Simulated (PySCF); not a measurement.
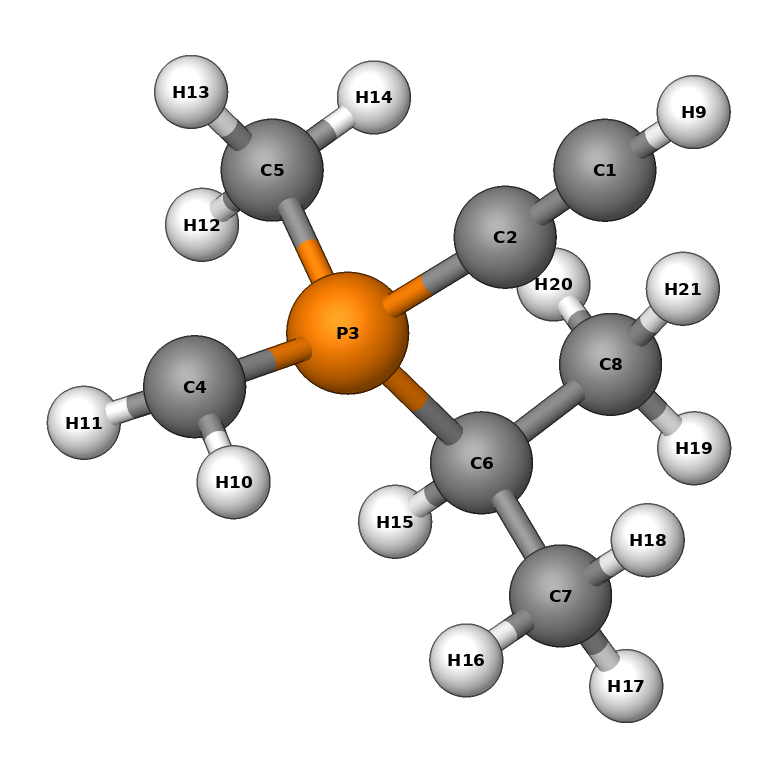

Every bond is drawn as one stick. Computed geometry: GFN2-xTB optimisation. No frequency run is at hand to confirm it as a minimum. Level of theory: PBE0/pcSseg-1 (PySCF 2.14.0).

List the Mayer bond orders of C1–C2, C2–P3, P3–C4, P3–C5, P3–C6, C6–C7, C6–C8 (bonds between heavy atoms, one of each equivalent set).

```
 bond  Mayer order  length (Å)
C1–C2         2.59       1.202
C2–P3         0.80       1.766
P3–C4         1.62       1.701
P3–C5         1.02       1.824
P3–C6         0.81       1.903
C6–C7         1.02       1.524
C6–C8         1.00       1.522
```

The geometry is semi-empirical. Around P such bond lengths and angles can be off by a tenth of an ångström or more and by several degrees, and values that hang on the shape move with them.

The PBE0/pcSseg-1 NMR shielding run behind this (21 atoms in its input) took 45 s (wall time) on one thread (processor not recorded).
